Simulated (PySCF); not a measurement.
## Electronic structure of InH in real space

```xyz
2

In    0.0000    0.0000   -0.0161
H     0.0000    0.0000    1.8359
```

Core potentials replace the inner electrons of In.

The calculation used PySCF, PBE0/def2-TZVPPD, non-relativistic Hamiltonian with scalar-relativistic core potentials where named, at a bond length of 1.852 Å.

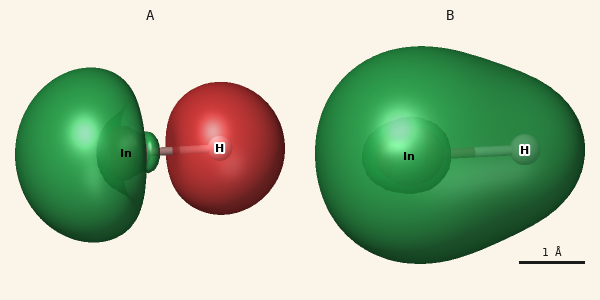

Figure 1. Two frontier orbitals, each drawn at the value that holds 80 % of its norm (green and red are the two phases), in no order; of a degenerate pair one member is drawn.

Label each orbital by symmetry, say whether it is occupied, and order them by energy.

Answer. Orbital B: σ, occupied, −10.13 eV; mainly on In (70 %).
Orbital A: σ, occupied, −5.70 eV; shared between the atoms (In 65 %, H 35 %).

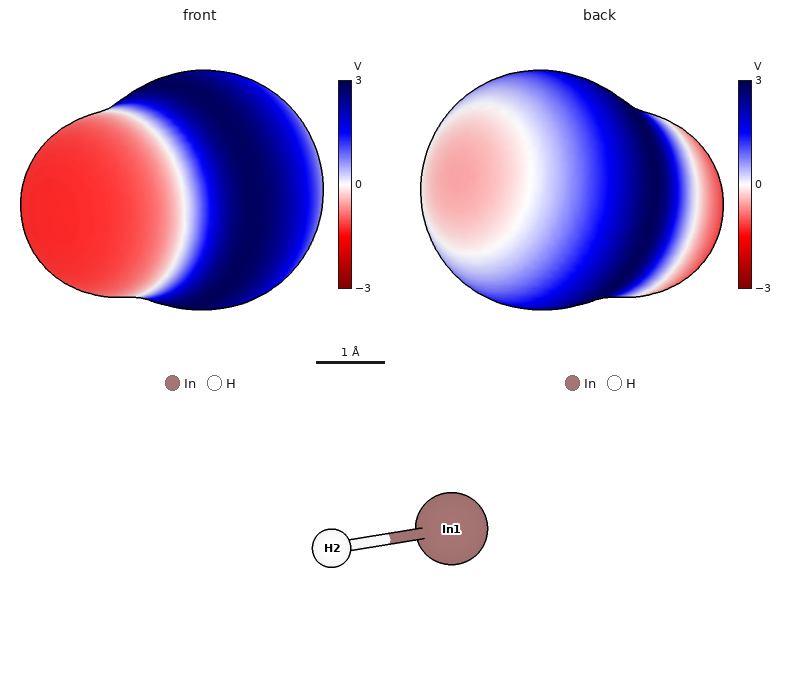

Figure 2. The electrostatic potential painted on the density surface at 0.004 e/bohr³, seen from the front and from behind; the colour scale runs from red (negative) to blue (positive). The bare structure is drawn below in the same view.

Where is the surface potential most negative and most positive?

Answer. The most negative region (about −1.3 V) lies over H2, the most positive (about +2.9 V) over In1.
